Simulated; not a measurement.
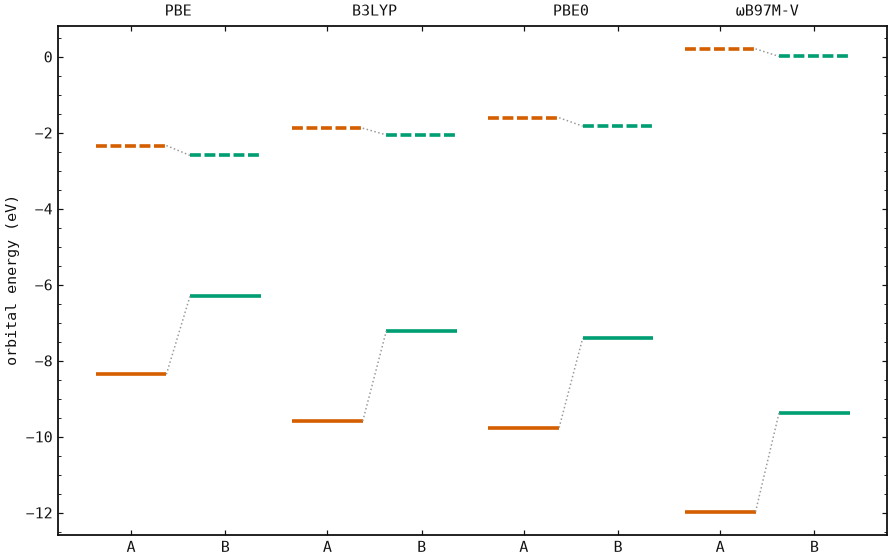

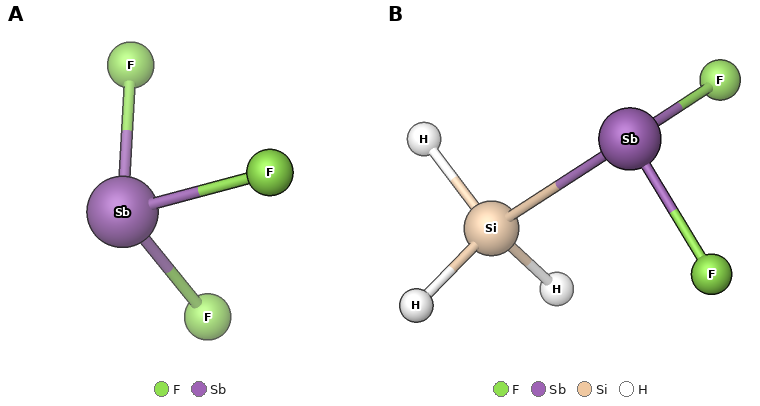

One change: A, SbF₃ (SMILES [F][Sb]([F])[F]), becomes B, SiSbH₃F₂ (SMILES [F][Sb]([F])[SiH3]). F on Sb is replaced by SiH₃. HOMO (solid) and LUMO (dashed) computed in def2-TZVPP at PBE0-D4/def2-TZVP geometries, both minima by their frequencies, gas phase. Empty levels above zero depend strongly on the basis.

Q: What does the change do to HOMO and LUMO?

A: PBE: the HOMO rises by 2.05 eV, the LUMO falls by 0.26 eV, and the separation goes from 6.02 to 3.71 eV. B3LYP: the HOMO rises by 2.38 eV, the LUMO falls by 0.18 eV, and the separation goes from 7.71 to 5.16 eV. PBE0: the HOMO rises by 2.36 eV, the LUMO falls by 0.22 eV, and the separation goes from 8.16 to 5.58 eV. ωB97M-V: the HOMO rises by 2.61 eV, the LUMO falls by 0.20 eV, and the separation goes from 12.19 to 9.38 eV.

Q: Do the functionals agree on the effect?

A: They agree on the direction for both levels; the HOMO shift lies between 2.05 and 2.61 eV and the LUMO shift between −0.26 and −0.18 eV, while the separations themselves differ by up to 6.2 eV between functionals.

Note: core potentials past krypton; spin-orbit coupling is left out, and with Sb it can shift these values.
